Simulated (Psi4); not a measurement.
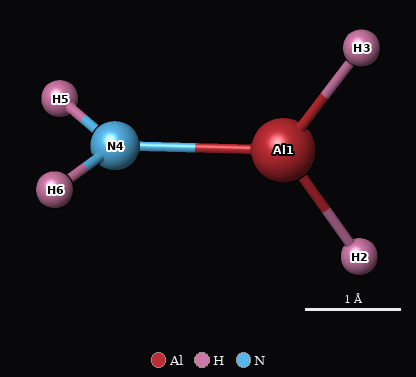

The input geometry (ball-and-stick view, seen at a tilt; atoms are numbered from 1 in the order of the input). Sticks mark near contacts.

## Run report: AlNH₄, single-point calculation

System: AlNH₄ (AlH2(NH2)), multiplicity 3, SMILES [H][Al]([H])[NH2].
Method: CCSD(T)/6-311+G**, UHF (Psi4 1.11).

The run did not end well. The geometry is that of the parent species in another charge or spin state. The geometry comes from this level: GFN2-xTB.

## Input (run.py)
```python
import psi4

psi4.set_memory('1600 MB')
psi4.set_num_threads(1)
psi4.core.set_output_file('psi4.out', False)

molecule = psi4.geometry("""
0 3
Al     0.411220     0.709780     0.004090
H      1.951140     0.754090     0.040220
H     -0.317540     2.068550    -0.020570
N     -0.477760    -0.827010    -0.006690
H     -0.803830    -1.337930    -0.819770
H     -0.763230    -1.367490     0.802720
units angstrom
symmetry c1
""")

psi4.set_options({
    'reference': 'uhf',
    'puream': True,
    'scf_type': 'direct',
    'num_frozen_docc': 6,
    'ints_tolerance': 1e-06,
    'maxiter': 100,
    'soscf': True,
    'soscf_start_convergence': 0.001,
})

e = psi4.energy("ccsd(t)/6-311+G**")
print(f'total energy {e:.8f} hartree = {e * 27.211386:.5f} eV')
```

Launched with:
```bash
python run.py
```

## Log
```
=> Loading Basis Set <=

    Name: 6-311+G**
    Role: ORBITAL
    Keyword: BASIS

         ---------------------------------------------------------
                                   SCF
                              UHF Reference
                        1 Threads,   1525 MiB Core
         ---------------------------------------------------------

  ==> Geometry <==

    Molecular point group: c1
    Full point group: C1

    Geometry (in Angstrom), charge = 0, multiplicity = 3:

       Center              X                  Y                   Z               Mass
    ------------   -----------------  -----------------  -----------------  -----------------
         AL           0.311870679926     0.538986807531     0.003661389950    26.981538530000
         H            1.851790679926     0.583296807531     0.039791389950     1.007825032230
         H           -0.416889320074     1.897756807531    -0.020998610050     1.007825032230
         N           -0.577109320074    -0.997803192469    -0.007118610050    14.003074004430
         H           -0.903179320074    -1.508723192469    -0.820198610050     1.007825032230
         H           -0.862579320074    -1.538283192469     0.802291389950     1.007825032230

  Running in c1 symmetry.

  Rotational constants: A =      3.51646  B =      0.41338  C =      0.39267 [cm^-1]
  Rotational constants: A = 105420.74197  B =  12392.80161  C =  11771.93308 [MHz]
  Nuclear repulsion =   52.497281297986149

  Charge       = 0
  Multiplicity = 3
  Electrons    = 24
  Nalpha       = 13
  Nbeta        = 11

  ==> Algorithm <==

  SCF Algorithm Type is DIRECT.
  DIIS enabled.
  MOM disabled.
  Fractional occupation disabled.
  Guess Type is SAD.
  Energy threshold   = 1.00e-08
  Density threshold  = 1.00e-08
  Integral threshold = 1.00e-06

  ==> Primary Basis <==

  Basis Set: 6-311+G**
    Blend: 6-311+G**
    Number of shells: 40
    Number of basis functions: 76
    Number of Cartesian functions: 78
    Spherical Harmonics?: true
    Max angular momentum: 2

   => Loading Basis Set <=

    Name: (6-311+G** AUX)
    Role: JKFIT
    Keyword: DF_BASIS_SCF

  Starting with a DF guess...

  ==> Integral Setup <==

  DFHelper Memory: AOs need 0.017 GiB; user supplied 1.118 GiB.
  SCF_SUBTYPE=INCORE selected. In-core MEM_DF algorithm will be used.
  Using in-core AOs.

  ==> MemDFJK: Density-Fitted J/K Matrices <==

    J tasked:                   Yes
    K tasked:                   Yes
    wK tasked:                   No
    Memory [MiB]:              1144
    Algorithm:                 Core
    Schwarz Cutoff:           1E-06
    Mask sparsity (%):       4.8130
    Fitting Condition:        1E-10

   => Auxiliary Basis Set <=

  Basis Set: (6-311+G** AUX)
    Blend: HEAVY-AUG-CC-PVTZ-JKFIT
    Number of shells: 112
    Number of basis functions: 370
    Number of Cartesian functions: 451
    Spherical Harmonics?: true
    Max angular momentum: 4

  Minimum eigenvalue in the overlap matrix is 1.8796585868E-03.
  Reciprocal condition number of the overlap matrix is 2.7516938765E-04.
    Using symmetric orthogonalization.

  ==> Pre-Iterations <==

  SCF Guess: Superposition of Atomic Densities via on-the-fly atomic UHF (no occupation information).

   -------------------------
    Irrep   Nso     Nmo
   -------------------------
     A         76      76
   -------------------------
    Total      76      76
   -------------------------

  ==> Iterations <==

                           Total Energy        Delta E     RMS |[F,P]|

   @DF-UHF iter SAD:  -297.84792488049499   -2.97848e+02   0.00000e+00
   @DF-UHF iter   1:  -298.41015357092101   -5.62229e-01   6.77254e-03 DIIS/ADIIS
   @DF-UHF iter   2:  -298.47365412553739   -6.35006e-02   5.17613e-03 DIIS/ADIIS
   @DF-UHF iter   3:  -298.54074717527010   -6.70930e-02   6.35747e-04 DIIS/ADIIS
   @DF-UHF iter   4:  -298.54546911066694   -4.72194e-03   4.69329e-04 SOSCF, nmicro=5
   @DF-UHF iter   5:  -298.53624501906017    9.22409e-03   3.81127e-04 SOSCF, nmicro=5
   @DF-UHF iter   6:  -298.54899517376589   -1.27502e-02   7.16812e-04 SOSCF, nmicro=5
   @DF-UHF iter   7:  -298.52982300215905    1.91722e-02   7.05190e-04 SOSCF, nmicro=5
   @DF-UHF iter   8:  -298.53784327399967   -8.02027e-03   3.13400e-04 SOSCF, nmicro=5
Did not take a SOSCF step, using normal convergence methods
   @DF-UHF iter   9:  -294.93891022729696    3.59893e+00   2.07664e-02 DIIS/ADIIS
   @DF-UHF iter  10:  -298.54537768763322   -3.60647e+00   4.82301e-04 DIIS/ADIIS
   @DF-UHF iter  11:  -298.54902568856613   -3.64800e-03   4.23807e-04 SOSCF, nmicro=5
   @DF-UHF iter  12:  -298.53522212482426    1.38036e-02   4.35512e-04 SOSCF, nmicro=5
   @DF-UHF iter  13:  -298.54349755459538   -8.27543e-03   5.76830e-04 SOSCF, nmicro=5
   @DF-UHF iter  14:  -298.53356464644156    9.93291e-03   4.19351e-04 SOSCF, nmicro=5
   @DF-UHF iter  15:  -298.53944060092937   -5.87595e-03   2.76679e-04 SOSCF, nmicro=5
   @DF-UHF iter  16:  -298.50210015769665    3.73404e-02   1.70500e-03 SOSCF, nmicro=5
   @DF-UHF iter  17:  -298.53070619747638   -2.86060e-02   6.03067e-04 DIIS/ADIIS
   @DF-UHF iter  18:  -298.53757061788036   -6.86442e-03   2.37541e-04 SOSCF, nmicro=5
   @DF-UHF iter  19:  -297.74570983500848    7.91861e-01   1.31922e-02 SOSCF, nmicro=5
   @DF-UHF iter  20:  -296.98888534303666    7.56824e-01   1.62144e-02 DIIS/ADIIS
   @DF-UHF iter  21:  -298.53921233224077   -1.55033e+00   2.43673e-04 DIIS/ADIIS
   @DF-UHF iter  22:  -298.53533559901058    3.87673e-03   3.16261e-04 SOSCF, nmicro=5
   @DF-UHF iter  23:  -298.54302873802811   -7.69314e-03   3.33441e-04 SOSCF, nmicro=5
   @DF-UHF iter  24:  -298.53210424968358    1.09245e-02   4.99484e-04 SOSCF, nmicro=5
   @DF-UHF iter  25:  -298.53816019632649   -6.05595e-03   2.94871e-04 SOSCF, nmicro=5
   @DF-UHF iter  26:  -297.71129191296529    8.26868e-01   1.36770e-02 SOSCF, nmicro=5
   @DF-UHF iter  27:  -297.72500721192512   -1.37153e-02   1.09194e-02 DIIS/ADIIS
   @DF-UHF iter  28:  -298.53624011175685   -8.11233e-01   2.44026e-04 DIIS/ADIIS
   @DF-UHF iter  29:  -298.53744167594027   -1.20156e-03   2.62123e-04 SOSCF, nmicro=5
   @DF-UHF iter  30:  -298.48804470123775    4.93970e-02   3.78131e-03 SOSCF, nmicro=5
   @DF-UHF iter  31:  -298.56648619470263   -7.84415e-02   1.82218e-03 DIIS/ADIIS
   @DF-UHF iter  32:  -298.53868775244246    2.77984e-02   2.03310e-04 DIIS/ADIIS
   @DF-UHF iter  33:  -298.53889485547364   -2.07103e-04   2.71081e-04 SOSCF, nmicro=5
   @DF-UHF iter  34:  -298.41849065746544    1.20404e-01   4.12571e-03 SOSCF, nmicro=5
   @DF-UHF iter  35:  -291.14864686956241    7.26984e+00   6.61342e-02 DIIS/ADIIS
   @DF-UHF iter  36:  -298.56869609889543   -7.42005e+00   1.47505e-03 DIIS/ADIIS
   @DF-UHF iter  37:  -298.53771208754625    3.09840e-02   4.01119e-04 DIIS/ADIIS
   @DF-UHF iter  38:  -298.53913717538956   -1.42509e-03   3.90376e-04 SOSCF, nmicro=5
   @DF-UHF iter  39:  -298.47047759179685    6.86596e-02   2.78738e-03 SOSCF, nmicro=5
   @DF-UHF iter  40:  -298.52493494383083   -5.44574e-02   1.23020e-03 DIIS/ADIIS
   @DF-UHF iter  41:  -298.53770284347667   -1.27679e-02   4.65875e-04 DIIS/ADIIS
   @DF-UHF iter  42:  -298.53781076222702   -1.07919e-04   4.69151e-04 SOSCF, nmicro=5
Did not take a SOSCF step, using normal convergence methods
   @DF-UHF iter  43:  -291.02655465930172    7.51126e+00   2.87432e-02 DIIS/ADIIS
   @DF-UHF iter  44:  -298.53847737494726   -7.51192e+00   3.34833e-04 DIIS/ADIIS
   @DF-UHF iter  45:  -298.53679522628101    1.68215e-03   5.15608e-04 SOSCF, nmicro=5
   @DF-UHF iter  46:  -298.56533968208845   -2.85445e-02   1.22867e-03 SOSCF, nmicro=5
   @DF-UHF iter  47:  -298.58164100935602   -1.63013e-02   2.74921e-04 DIIS/ADIIS
   @DF-UHF iter  48:  -298.54158333829326    4.00577e-02   2.08962e-04 SOSCF, nmicro=5
   @DF-UHF iter  49:  -298.53312520435293    8.45813e-03   3.93206e-04 SOSCF, nmicro=5
   @DF-UHF iter  50:  -298.53874847416455   -5.62327e-03   2.62585e-04 SOSCF, nmicro=5
   @DF-UHF iter  51:  -298.36179391122391    1.76955e-01   5.37446e-03 SOSCF, nmicro=5
   @DF-UHF iter  52:  -298.47844666135910   -1.16653e-01   1.11679e-03 DIIS/ADIIS
[... 28 lines of further cycles ...]
   @DF-UHF iter  81:  -298.54278907988316   -7.34333e-03   3.83965e-04 SOSCF, nmicro=5
   @DF-UHF iter  82:  -298.53279328336930    9.99580e-03   4.56253e-04 SOSCF, nmicro=5
   @DF-UHF iter  83:  -298.53862796336858   -5.83468e-03   2.84350e-04 SOSCF, nmicro=5
   @DF-UHF iter  84:  -298.28453405687304    2.54094e-01   6.83192e-03 SOSCF, nmicro=5
   @DF-UHF iter  85:  -298.47784796515128   -1.93314e-01   9.97519e-04 DIIS/ADIIS
   @DF-UHF iter  86:  -298.54344521749260   -6.55973e-02   2.71760e-04 SOSCF, nmicro=5
   @DF-UHF iter  87:  -298.53531471877949    8.13050e-03   3.30494e-04 SOSCF, nmicro=5
   @DF-UHF iter  88:  -298.54232280818076   -7.00809e-03   3.66814e-04 SOSCF, nmicro=5
   @DF-UHF iter  89:  -298.53226472965730    1.00581e-02   4.75388e-04 SOSCF, nmicro=5
   @DF-UHF iter  90:  -298.53821450243754   -5.94977e-03   2.75546e-04 SOSCF, nmicro=5
Did not take a SOSCF step, using normal convergence methods
   @DF-UHF iter  91:  -297.72360308014976    8.14611e-01   1.39442e-02 DIIS/ADIIS
   @DF-UHF iter  92:  -298.54301425506787   -8.19411e-01   2.63918e-04 DIIS/ADIIS
   @DF-UHF iter  93:  -298.54182155846598    1.19270e-03   2.21032e-04 SOSCF, nmicro=5
   @DF-UHF iter  94:  -298.53379717422541    8.02438e-03   3.69071e-04 SOSCF, nmicro=5
   @DF-UHF iter  95:  -298.53942301708213   -5.62584e-03   2.77590e-04 SOSCF, nmicro=5
   @DF-UHF iter  96:  -298.50221170106283    3.72113e-02   1.72214e-03 SOSCF, nmicro=5
   @DF-UHF iter  97:  -298.53072831539936   -2.85166e-02   5.99264e-04 DIIS/ADIIS
   @DF-UHF iter  98:  -298.54248816593906   -1.17599e-02   2.41267e-04 SOSCF, nmicro=5
   @DF-UHF iter  99:  -298.53372814845522    8.76002e-03   3.77158e-04 SOSCF, nmicro=5
   @DF-UHF iter 100:  -298.53941670006577   -5.68855e-03   2.58262e-04 SOSCF, nmicro=5

PsiException: Could not converge SCF iterations in 100 iterations.

  UHF NO Occupations:
  HONO-2 :   11  A 1.9583923
  HONO-1 :   12  A 1.0000000
  HONO-0 :   13  A 1.0000000
  LUNO+0 :   14  A 0.0416077
  LUNO+1 :   15  A 0.0134343
  LUNO+2 :   16  A 0.0021122
  LUNO+3 :   17  A 0.0002965

PsiException: Could not converge SCF DF preiterations in 100 iterations.
```

## Standard output
```
Traceback (most recent call last):
psi4.driver.p4util.exceptions.SCFConvergenceError: Could not converge SCF iterations in 100 iterations.

During handling of the above exception, another exception occurred:

Traceback (most recent call last):
  [frames left out]
psi4.driver.p4util.exceptions.SCFConvergenceError: Could not converge SCF DF preiterations in 100 iterations.
```

## Outcome

| quantity | value |
| --- | --- |
| outcome | not converged |
| hardware | 1 thread of Intel Xeon (Sapphire Rapids), 16 GiB of memory available, shared host |
| wall time | 14 s |
| peak memory | 0.2 GiB |

## What went wrong

The run did not converge: “psi4.driver.p4util.exceptions.SCFConvergenceError: Could not converge SCF DF preiterations in 100 iterations.” Its last values are not results.
